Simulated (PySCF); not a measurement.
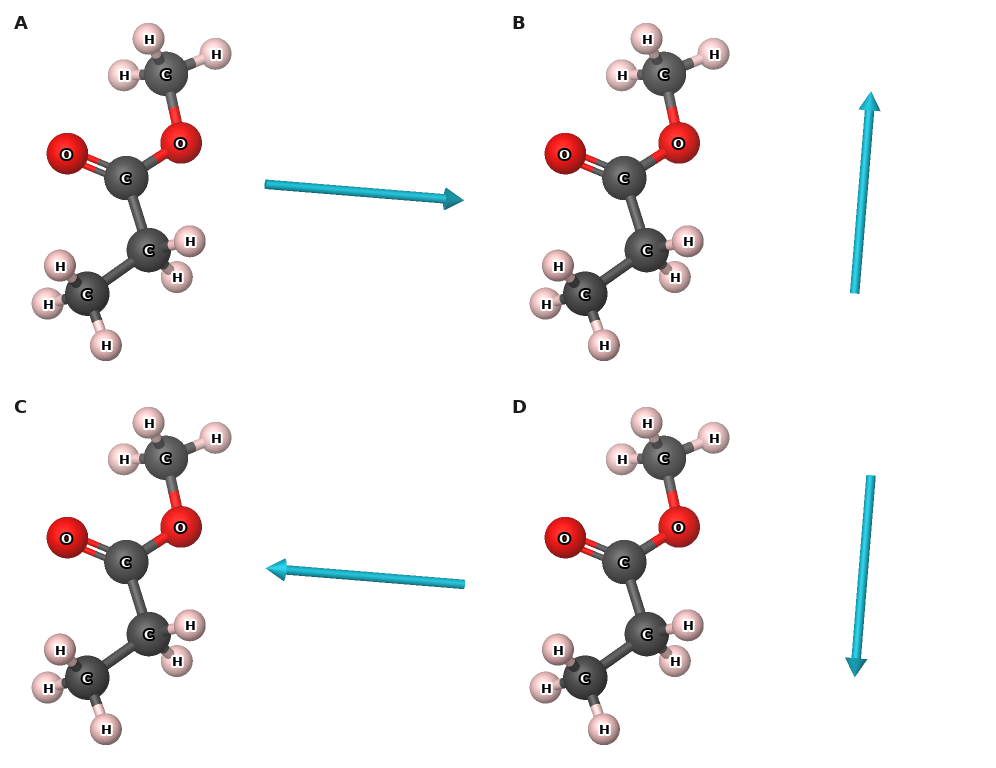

The same molecule four times, each with an arrow. Computed geometry: PBE0-D3(BJ)/def2-SVP optimisation. No frequency run is at hand to confirm it as a minimum. Properties computed with PBE0/6-31G*, gas phase (PySCF 2.14.0).

Question: Which arrow points along the dipole moment, from the negative to the positive end?

Answer: A. The dipole moment is 1.68 D.

The TDDFT PBE0/6-31G* run behind this (14 atoms in its input) needed 11 s of wall time on one thread (processor not recorded).
